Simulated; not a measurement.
# How the atoms of Rb₃Bi vibrate

Rb₃Bi, cubic, space group Pm3̄m (No. 221); a = 7.213 Å. The arrows show how the atoms move in one of the vibrations at the zone centre; half a period later all arrows turn round. Modes computed with PBEsol by linear response (a plane-wave cutoff of 420 eV and 6 × 6 × 6 k-points), at the computed lattice constants.

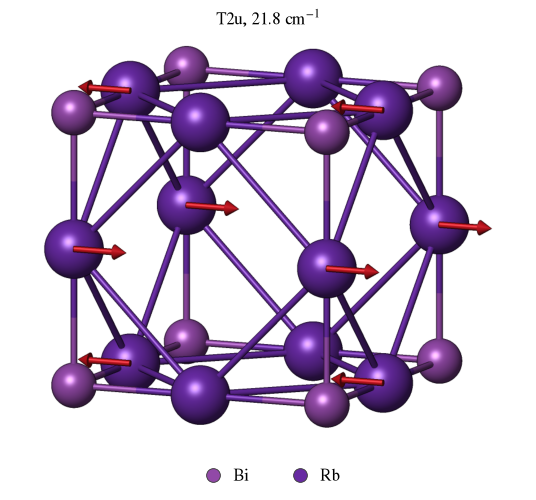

The T2u mode at 21.8 cm⁻¹ is threefold, so the motion can also point elsewhere; in it only Rb atoms move.

This is a hypothetical crystal: its structure was drawn up for calculations, not measured.

Cost of the run (DFPT phonons, PBEsol, Rb3Bi, 4 atoms, k-mesh 6×6×6, cutoff 420 eV): 62 s of wall time on 4 threads of Intel Xeon Platinum 8259CL at 2.50GHz (Skylake/Cascade Lake), shared host.
